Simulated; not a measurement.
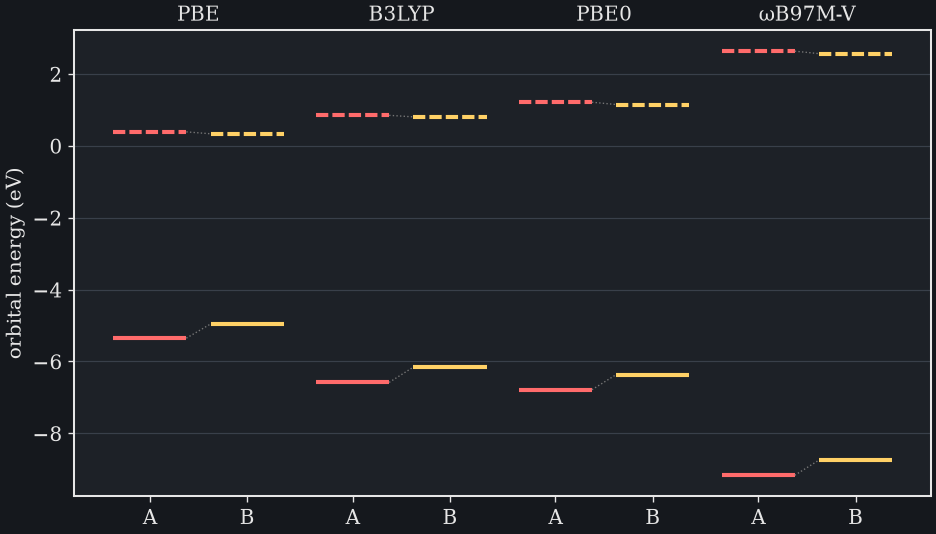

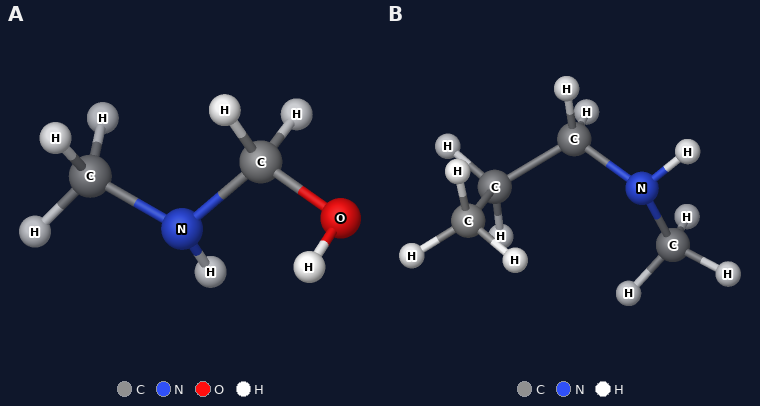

One change: A, C₂H₇NO (SMILES CNCO), becomes B, C₄H₁₁N (SMILES CCCNC). OH on C is replaced by C₂H₅. HOMO (solid) and LUMO (dashed) computed in def2-TZVPP at PBE0-D4/def2-TZVP geometries, both minima by their frequencies, gas phase. Empty levels above zero depend strongly on the basis.

Q: What does the change do to HOMO and LUMO?

A: PBE: the HOMO rises by 0.40 eV, the LUMO falls by 0.05 eV, and the separation goes from 5.74 to 5.29 eV. B3LYP: the HOMO rises by 0.43 eV, the LUMO falls by 0.04 eV, and the separation goes from 7.43 to 6.96 eV. PBE0: the HOMO rises by 0.42 eV, the LUMO falls by 0.06 eV, and the separation goes from 8.00 to 7.51 eV. ωB97M-V: the HOMO rises by 0.42 eV, the LUMO falls by 0.07 eV, and the separation goes from 11.80 to 11.31 eV.

Q: Do the functionals agree on the effect?

A: They agree on the direction for both levels; the HOMO shift lies between 0.40 and 0.43 eV and the LUMO shift between −0.07 and −0.04 eV, while the separations themselves differ by up to 6.1 eV between functionals.

Known limits of this run: one conformer of each flexible molecule.
